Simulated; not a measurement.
Input file:

```
crystal:
  periodic: [false, false, false]
  atoms:
    - {symbol: C, position_ang: [-0.689302, 1.018261, -0.888089]}
    - {symbol: S, position_ang: [1.021467, 0.429146, -0.730313]}
    - {symbol: Si, position_ang: [0.748583, -0.986597, 0.829700]}
    - {symbol: H, position_ang: [-1.359333, 0.206856, -1.172293]}
    - {symbol: H, position_ang: [-0.691676, 1.769919, -1.676857]}
    - {symbol: H, position_ang: [-1.033246, 1.478296, 0.038273]}
    - {symbol: H, position_ang: [2.081281, -1.581821, 1.092742]}
    - {symbol: H, position_ang: [-0.216046, -2.046390, 0.428823]}
    - {symbol: H, position_ang: [0.226870, -0.333868, 2.061015]}
basis:
  gaussian: {orbitals: def2-TZVPP}
hamiltonian: {xc: pbe0, dispersion: d4}
output: {orbitals: {seedname: orbitals}}
```

Command:

```sh
dft run in.yaml --threads 4 --pin off --events-out ev --progress --plain --max-ram 10444MiB
```

Geometry: PBE0-D4/def2-TZVP.

Computed with an electronic-structure code, RKS PBE0-D4/def2-TZVPP.

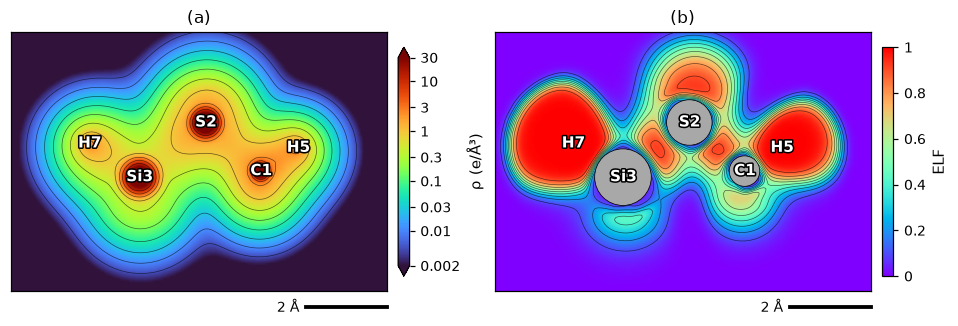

CH6SSi. (a) total electron density; (b) ELF on the plane of atoms S2, Si3 and H7. Grey discs cover the atomic cores in the ELF map.

### Read the bonding off the picture.

- The section cuts through C, S, Si and H sites.
- C–S (1.82 Å): ρ at the midpoint is about 1.2 e/Å³; the ELF peaks at about 0.90 between the atoms (a shared electron pair).
- Si–S (2.12 Å): ρ at the midpoint is about 0.86 e/Å³; the ELF peaks at about 0.90 between the atoms (localised, covalent bonding).
- C–H (1.09 Å): ρ is about 2 e/Å³ halfway; the ELF climbs to about 1 towards the hydrogen, as it does in any bond to H: a covalent bond by its length.
- Si–H (1.48 Å): the density is about 0.81 e/Å³ at the midpoint; the ELF climbs to about 1 towards the hydrogen.
- The ELF also peaks beside S2, away from the bonds: lone-pair regions.

The PBE0-D4/def2-TZVPP single point behind this (9 atoms in its input) took 1.2 s of wall time on 4 threads of Arm Neoverse V2. The host was shared, and the program was a development build.
